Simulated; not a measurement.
Single-point calculation of MoS2

The run: single-point calculation of MoS2 (R3m, 3 atoms in the cell). Method and program: DFT, HSE06 with spin-orbit coupling, plane waves, PAW (unnamed code).

The structure was built on a prototype by a generator. The run did not end well. The geometry comes from this level: r2scan-rvv10.

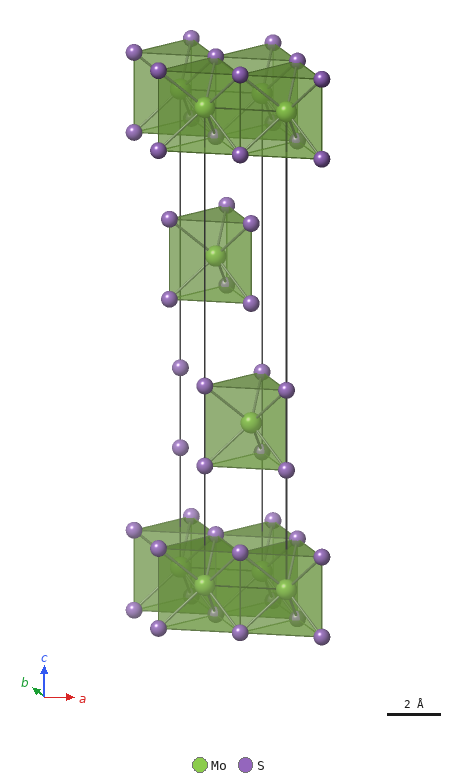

The structure as given in the input (polyhedral view of the cell 3 times as large as that of the calculation, set on its symmetry axes, seen slightly off an axis; polyhedra are completed across the faces of the cell). An atom can appear more than once, as a periodic image.

Input file
```yaml
crystal:
  lattice:
    - [1.587590499, 0.9165958019, 6.1939483847]
    - [-1.587590499, 0.9165958019, 6.1939483847]
    - [0.0, -1.8331916039, 6.1939483847]
  atoms:
    - { symbol: Mo, position: [-1.45966e-05, -1.45966e-05, -1.45966e-05] }
    - { symbol: S, position: [0.4170014267, 0.4170014267, 0.4170014267] }
    - { symbol: S, position: [0.2496798367, 0.2496798367, 0.2496798367] }
kpoints:
  mp_grid: { grid: [6, 6, 6] }
  band_path:
    path:
      - [0.0, 0.0, 0.0]
      - [-0.5, -0.5, -0.5]
      - [-0.5, -0.181265875, -0.818734125]
      - [-0.181265875, 0.181265875, -0.5]
      - [0.0, 0.0, -0.5]
      - [0.0, 0.3406329375, -0.3406329375]
      - [-0.3406329375, 0.0, -0.6593670625]
      - [-0.5, 0.0, -0.5]
      - [-0.179687, 0.0, 0.179688]
      - [-0.1631392875, 0.1631392875, -0.5]
    npoints: 1
hamiltonian:
  xc: hse06
scf:
  occupations: { method: fermi_dirac, width: 0.02 }
  n_extra_bands: 8
magnetization:
  noncollinear: true
  spin_orbit: true
output:
  eigenvalues: true
```

Hardware: 2 threads of Arm Neoverse V1, 24 GiB of memory available, shared host.

Run as:
```bash
dft run input.yaml --threads 2 --pin off --max-ram 2211MiB --backend cpu --events-out ev --progress --plain --runs-dir out
```

Log
```
basis.fft_grid_basis auto: the FFT boxes are laid along the combinations [[1, 0, -1], [0, 1, -1], [0, 0, 1]] of the cell's own vectors, 3.175, 3.175 and 6.460 Å long. The dense box has 24×24×45 points. Along the cell's own vectors, as sized, it would have 45×45×45, 3.52 times as many. Of the 6 symmetry operations that the crystal satisfies within crystal.symmetry.tolerance (time reversal apart; of a slab, those that keep its plane) the dense box along the cell's own vectors carries 6, and the one as laid loses 4 of those. basis.fft_grid_basis: typed keeps the cell's own vectors: state it where this run's energies or levels are differenced outside the engine with another run's, or held beside a run that keeps those vectors.
scf.n_extra_bands = 8 over 26 filled bands (N_el = 26.0): the run solves 34 bands
Engine: dft, aarch64-unknown-linux-gnu
Pseudopotentials: kind: paw_fr
Pseudopotential: Mo, paw_fr, valence charge 14, recommended cutoff 420 eV (normal), Mo.paw#standard-fr
Pseudopotential: S, paw_fr, valence charge 6, recommended cutoff 420 eV (normal), S.paw#standard-fr
Functional definition: HSE06
  parameter a = 0.25
  parameter omega = 0.11/bohr
  exchange = pbe_x - a*pbe_x_sr(omega) + a*exact_x_sr(omega)
  correlation = pbe_c
non-collinear run that drives no moment, with spin-orbit: no starting moment large enough to seed its density (crystal.atoms[].spin), no starting occupations that ask for one, no magnetisation constraint and no magnetic field, so the semilocal B_xc is pinned to zero
Crystal: 3 atoms, lattice volume = 54.080 Å³
Basis set: ecut = 420 eV, 1035 PW (Γ), FFT grids on a1−a3, a2−a3, a3
Bands: 34, of which v1, the nominal top of the filled ones, is band 26 counted from 1 (25 counted from 0)
Symmetry: 6 space group operations + 6 with time reversal
Magnetic group: BNS 160.66 (UNI 1296), of the structure as read, at distance tolerance 3.8e-5 Å
k-points: 32 of 216 (time reversal used)
Projection manifold: j_resolved (fully-relativistic pseudo-atomic orbitals)
Non-local potential: Mo, projectors of the file, l = 0: 3, l = 1: 4, l = 2: 4, l = 3: 2
Non-local potential: S, projectors of the file, l = 0: 2, l = 1: 4, l = 2: 4
PAW form: soft (Blöchl's): semilocal exchange-correlation on the pseudo side does not see the compensation charge
PAW frozen core: Mo, regenerated for the run's functional, and the local potential with it (the file was generated under x = pbe(κ = 0.804, μ = 0.2195149727645171), c = pbe(β = 0.06672455060314922))
PAW frozen core: S, regenerated for the run's functional, and the local potential with it (the file was generated under x = pbe(κ = 0.804, μ = 0.2195149727645171), c = pbe(β = 0.06672455060314922))
PAW one-centre angular grid: Mo, 590 points (default); XC on 96 Gauss nodes
PAW one-centre angular grid: S, 110 points (default); XC on 64 Gauss nodes
Initial density: superposition of atomic densities (chi_scale 0.1, normalization cell, long waves kept (reshape's long-wave potential 0.07 eV rms))
Initial wavefunctions: pseudopotential atomic-orbital guess
Functional: x = pbe(κ = 0.804, μ = 0.2195149727645171), c = pbe(β = 0.06672455060314922), warm-up for x = pbe(κ = 0.804, μ = 0.2195149727645171) + 0.25 (exact − pbe) at short range (hse, ω = 0.20786987370883472 Å⁻¹), c = pbe(β = 0.06672455060314922); HSE06 as pw.x's `hse` composes it (authors' and Libxc's form: `xc: wpbeh`)
SCF iter   1: F=—  HF=-6764.689739 eV  |F-HF|=—  |Δ(HF+E_count)|=         —  Δρ=6.12e-2  dr2=2.51e0  dr2_m=0.00e0 (ungated)  ethr=1.00e-1  |M|=0.00e0 ∫|m|=0.00e0 μB  |m|>n=0.0e0 m-floor=0.0e0 τ_xc=0.0e0  β_m=0.30  ⟨swp⟩=3.5  Hψ=3868  notcnv=0
preconditioner: auto → none  [insulator: Δε(μ)=0.789 eV  Ē_g=8.549 eV  σ=0.020 eV  W_gap=1.00  n_scr=16 (ndim 8)  ℏωp=21.4 eV  f_vac=0.002  D(μ)=0.00/eV (n_scr^D=0)]
SCF iter   2: F=—  HF=-6764.048669 eV  |F-HF|=—  |Δ(HF+E_count)|=   6.41e-1  Δρ=2.72e-2  dr2=5.34e-1  dr2_m=0.00e0 (ungated)  ethr=9.66e-3  |M|=0.00e0 ∫|m|=0.00e0 μB  |m|>n=0.0e0 m-floor=0.0e0 τ_xc=0.0e0  β_m=0.35  ⟨swp⟩=3.0  Hψ=2586  notcnv=0
SCF iter   3: F=—  HF=-6764.028250 eV  |F-HF|=—  |Δ(HF+E_count)|=   2.04e-2  Δρ=2.35e-2  dr2=5.49e-1  dr2_m=0.00e0 (ungated)  ethr=2.05e-3  |M|=0.00e0 ∫|m|=0.00e0 μB  |m|>n=0.0e0 m-floor=0.0e0 τ_xc=0.0e0  β_m=0.30  ⟨swp⟩=3.2  Hψ=2867  notcnv=0
iter 4 solved again at ethr=1.38e-4 eV; its pass at ethr=2.05e-3 eV (dr2=3.58e-2 eV) is discarded
SCF iter   4: F=—  HF=-6763.956855 eV  |F-HF|=—  |Δ(HF+E_count)|=   7.14e-2  Δρ=1.20e-2  dr2=3.58e-2  dr2_m=0.00e0 (ungated)  ethr=1.38e-4  |M|=0.00e0 ∫|m|=0.00e0 μB  |m|>n=0.0e0 m-floor=0.0e0 τ_xc=0.0e0  β_m=0.55  ⟨swp⟩=2.6  Hψ=4677  notcnv=0
SCF iter   5: F=—  HF=-6763.954243 eV  |F-HF|=—  |Δ(HF+E_count)|=   2.61e-3  Δρ=2.36e-3  dr2=3.65e-3  dr2_m=0.00e0 (ungated)  ethr=1.38e-4  |M|=0.00e0 ∫|m|=0.00e0 μB  |m|>n=0.0e0 m-floor=0.0e0 τ_xc=0.0e0  β_m=0.49  ⟨swp⟩=3.0  Hψ=2429  notcnv=0
SCF iter   6: F=—  HF=-6763.953175 eV  |F-HF|=—  |Δ(HF+E_count)|=   1.07e-3  Δρ=1.01e-3  dr2=5.19e-4  dr2_m=0.00e0 (ungated)  ethr=1.40e-5  |M|=0.00e0 ∫|m|=0.00e0 μB  |m|>n=0.0e0 m-floor=0.0e0 τ_xc=0.0e0  β_m=0.64  ⟨swp⟩=3.0  Hψ=2547  notcnv=0
SCF iter   7: F=—  HF=-6763.953081 eV  |F-HF|=—  |Δ(HF+E_count)|=   9.41e-5  Δρ=4.34e-4  dr2=2.58e-4  dr2_m=0.00e0 (ungated)  ethr=2.00e-6  |M|=0.00e0 ∫|m|=0.00e0 μB  |m|>n=0.0e0 m-floor=0.0e0 τ_xc=0.0e0  β_m=0.48  ⟨swp⟩=3.0  Hψ=2368  notcnv=0
SCF iter   8: F=-6763.953029 eV  HF=-6763.953030 eV  |F-HF|=1.44e-6  |Δ(HF+E_count)|=   5.03e-5  Δρ=9.29e-5  dr2=3.85e-6  dr2_m=0.00e0 (ungated)  ethr=9.93e-7  |M|=0.00e0 ∫|m|=0.00e0 μB  |m|>n=0.0e0 m-floor=0.0e0 τ_xc=0.0e0  ⟨swp⟩=3.0  Hψ=2116  notcnv=0
SCF 1 stopped early in 8 iterations: F = -6763.953029 eV  dr2 = 3.85e-6
```

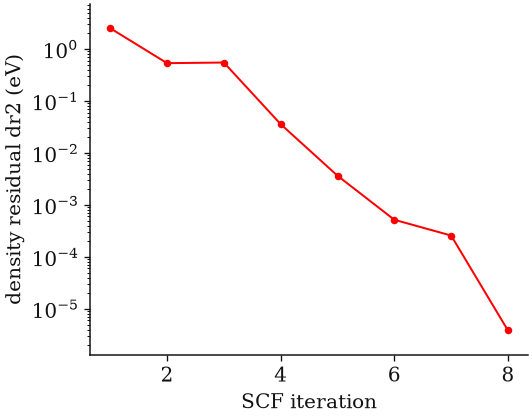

Convergence of the self-consistent field: density residual dr2 against the SCF iteration. The run ended after 8 iterations.

```
  greatest PAW one-centre occupation: 0.998 electrons in one spin orbital (limit 2), on the Mo atom at site 0 (counted from 0), in its partial waves of l = 0
```

What the run reported

```csv
quantity,value
outcome,stopped at the time limit
space group (tolerance 0.01 Å),R3m (160)
wall time,10 min (CPU time 20 min)
peak memory,1.2 GiB
```

What went wrong

The run was cut off by its time limit, so the output is incomplete.
